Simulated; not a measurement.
A series of calculations on SiNH$_{5}$S

### Relaxation

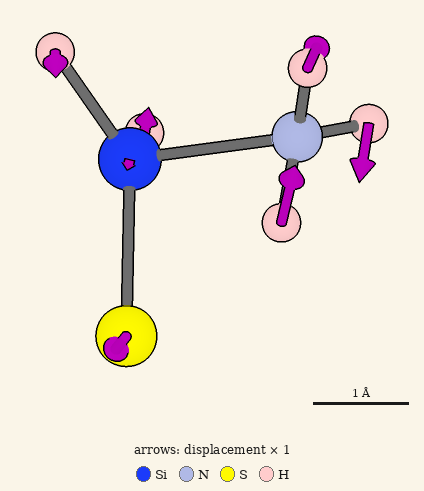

A relaxation of SiNH5S (started from a transition state, displaced along its imaginary mode). The starting structure is drawn; purple arrows show the displacements, at their true length. The two geometries are superimposed by the best rigid fit.

The picture is a ball-and-stick view, seen at a tilt.

Theory: RKS PBE0-D4/def2-TZVP.

The input:
```yaml
crystal:
  periodic: [false, false, false]
  atoms:
    - {symbol: Si, position_ang: [-0.727986, -0.565414, -0.285608]}
    - {symbol: N, position_ang: [0.629102, 0.615865, 0.366490]}
    - {symbol: S, position_ang: [0.619417, -1.398118, -1.525522]}
    - {symbol: H, position_ang: [1.155995, 0.120736, -0.277290]}
    - {symbol: H, position_ang: [-1.811276, 0.345818, -0.762075]}
    - {symbol: H, position_ang: [-1.235273, -1.254535, 0.938585]}
    - {symbol: H, position_ang: [0.487886, 1.616238, 0.189501]}
    - {symbol: H, position_ang: [0.882235, 0.519410, 1.356018]}
basis:
  gaussian: {orbitals: def2-TZVP}
hamiltonian: {xc: pbe0, dispersion: d4}
relax: {f_tol: 0.005, max_steps: 200}
```

Question: Describe the change and its energy.

Answer: Over 27 accepted moves (31 points after the start) the energy falls by 12.4 kcal/mol. The largest force component goes from 3.6 to 0.0017 eV/Å. The line search rejected the trial steps at points 4, 17, 19, 24 of the run, counted from 0. The forces were under the threshold at step 8 (counted from 0), but the run went on from there. The atom that moves furthest after the best rigid fit is H4 (0.93 Å). By element the largest moves are H 0.93 Å, S 0.65 Å, Si 0.13 Å, N 0.07 Å. Near-neighbour distances that change, for instance: S3–H4 2.038 → 3.201 Å, N2–H4 0.968 → 1.017 Å, Si1–N2 1.914 → 1.962 Å, Si1–S3 2.012 → 1.977 Å. Bond angles that change, for instance: Si1–N2–H4 81.0° → 106.8°, N2–Si1–S3 89.5° → 105.1°, H4–N2–H7 117.3° → 106.8°. Among other motions, groups turn about Si1–N2 by about 60°. The run took roughly 2.3 core-minutes on a shared host.

### Relaxation

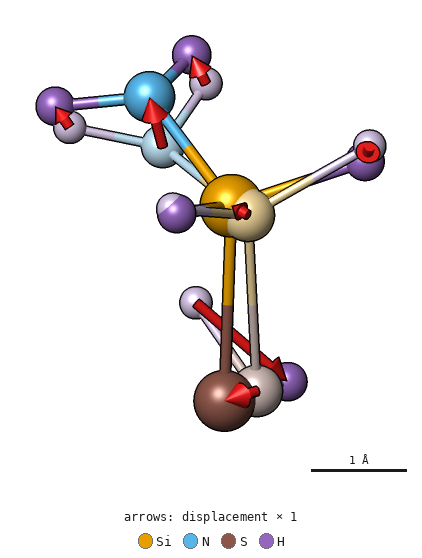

This is a relaxation of SiNH$_{5}$S (started from a transition state, displaced along its imaginary mode). The starting structure is drawn faded, the final one solid; red arrows show the displacements, at their true length. The two geometries are superimposed by the best rigid fit.

Style: ball-and-stick. Shown from a free direction.

Level of theory: RKS PBE0-D4/def2-TZVP. Set-up: force threshold 0.005 eV/Å; at most 200 steps.

Q: Atoms of which element are displaced furthest, and by how much?

A: Hydrogen: up to 1.29 Å, against 0.61 Å for nitrogen.

Q: What happened in the run?

A: After 17 accepted moves (19 points after the start) the energy has fallen by 82.2 kJ/mol. The largest force component goes from 1.7 to 0.0037 eV/Å. The line search rejected the trial steps at points 7, 12 of the run, counted from 0. The largest move after the best rigid fit is that of an H atom, 1.29 Å. Largest moves by element: H 1.29 Å, N 0.61 Å, S 0.44 Å, Si 0.23 Å. Near-neighbour distances that change, for instance: S–Si 2.101 → 2.148 Å, N–Si 1.755 → 1.710 Å, H–S 1.319 → 1.344 Å, H–Si 1.487 → 1.482 Å. Bond angles that change, for instance: Si–S–H 66.6° → 95.1°, N–Si–S 91.8° → 117.7°, S–Si–H 117.3° → 101.7°. Among other motions, groups turn about S–Si by about 65°.

### Reaction

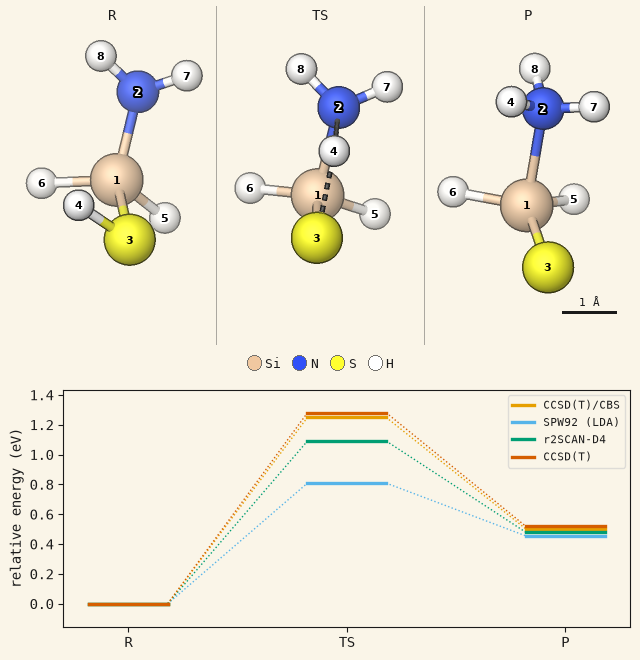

A reaction step of SiNH5S, with its energy diagram. A ball-and-stick model, seen from a free direction. Dashed sticks mark bonds that form or break.

Stationary points at PBE0-D4/def2-TZVP, single-point energies with CCSD(T)/CBS, SPW92 (LDA), r2SCAN-D4, CCSD(T) (def2-TZVPP where no basis is named). The energies are electronic, without zero-point or thermal terms, and both ends are the minima reached downhill from the saddle, with any fragments still in contact. CCSD(T)/CBS stands for a frozen-core estimate: MP2 correlation extrapolated from def2-TZVPP and def2-QZVPP, CCSD(T) minus MP2 from the smaller set.

**What happens, and what does it cost?**

From R over the saddle to P, a bond forms: N2–H4 (3.44 → 1.34 → 1.02 Å). A bond breaks: S3–H4 (1.34 → 1.68 → 3.20 Å). Bonds that stay but change much: Si1–N2 (1.71 → 1.83 → 1.96 Å). The saddle has one imaginary mode, 1363i cm⁻¹. With CCSD(T)/CBS the barrier is 1.25 eV from R and 0.75 eV from P, and P lies 0.50 eV above R.

```csv
level,barrier from R (eV),barrier from P (eV),P less R (eV)
CCSD(T)/CBS,1.25,0.75,0.50
SPW92 (LDA),0.81,0.35,0.45
r2SCAN-D4,1.09,0.61,0.48
CCSD(T),1.28,0.76,0.52
```

Against CCSD(T)/CBS, CCSD(T) comes closest on the barrier from R (+0.03 eV) and SPW92 (LDA) misses most (−0.44 eV).

### Reaction

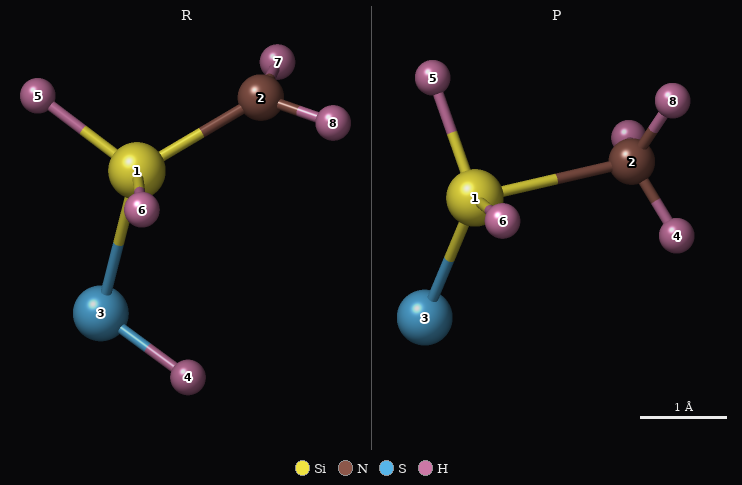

Reactant (R) and product (P) of one elementary step of SiNH₅S. A ball-and-stick model, seen at a tilt.

Stationary points at PBE0-D4/def2-TZVP, single-point energies with PBE-QIDH, PBE0-D4, B2PLYP, CCSD(T)/CBS (def2-TZVPP where no basis is named). The energies are electronic, without zero-point or thermal terms, and both ends are the minima reached downhill from the saddle, with any fragments still in contact. CCSD(T)/CBS stands for a frozen-core estimate: MP2 correlation extrapolated from def2-TZVPP and def2-QZVPP, CCSD(T) minus MP2 from the smaller set.

R:
```xyz
8

Si   -0.5866   -0.2196   -0.1101
N     0.0998    1.0608    0.7919
S     0.5697   -1.0351   -1.7258
H     1.5333   -1.5426   -0.9387
H    -1.7989    0.2548   -0.8179
H    -0.8885   -1.2868    0.8738
H     0.3891    1.9134    0.3396
H     0.6822    0.8551    1.5873
```

P:
```xyz
8

Si   -0.7004   -0.6059   -0.4077
N     0.6139    0.5822    0.4346
S     0.1815   -1.2689   -2.0479
H     1.4554    0.0305    0.5856
H    -1.8108    0.3944   -0.4221
H    -0.9235   -1.4541    0.8024
H     0.8484    1.2956   -0.2519
H     0.3356    1.0262    1.3070
```

**Predict the saddle point between them and the barrier.**

From R over the saddle to P, a bond forms: N2–H4 (3.44 → 1.34 → 1.02 Å). A bond breaks: S3–H4 (1.34 → 1.68 → 3.20 Å). Bonds that stay but change much: Si1–N2 (1.71 → 1.83 → 1.96 Å). The saddle has one imaginary mode, 1363i cm⁻¹. With PBE-QIDH the barrier is 1.21 eV from R and 0.71 eV from P, and P lies 0.49 eV above R.

```
      level  barrier from R (eV)  barrier from P (eV)  P less R (eV)
   PBE-QIDH                 1.21                 0.71           0.49
    PBE0-D4                 1.12                 0.63           0.48
     B2PLYP                 1.25                 0.73           0.52
CCSD(T)/CBS                 1.25                 0.75           0.50
```

Against CCSD(T)/CBS, B2PLYP comes closest on the barrier from R (+0.00 eV) and PBE0-D4 misses most (−0.13 eV).

Saddle geometry:

```xyz
8

Si   -0.7090   -0.4909   -0.2220
N     0.5618    0.6591    0.4300
S     0.6759   -1.3356   -1.4858
H     1.1881   -0.0910   -0.4874
H    -1.8130    0.3374   -0.7730
H    -1.2358   -1.2663    0.9312
H     0.4677    1.6455    0.2166
H     0.8644    0.5419    1.3903
```

The saddle point in the same view, with dashed sticks for the bonds that form or break:

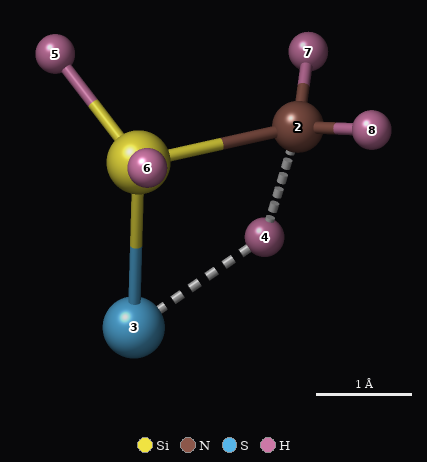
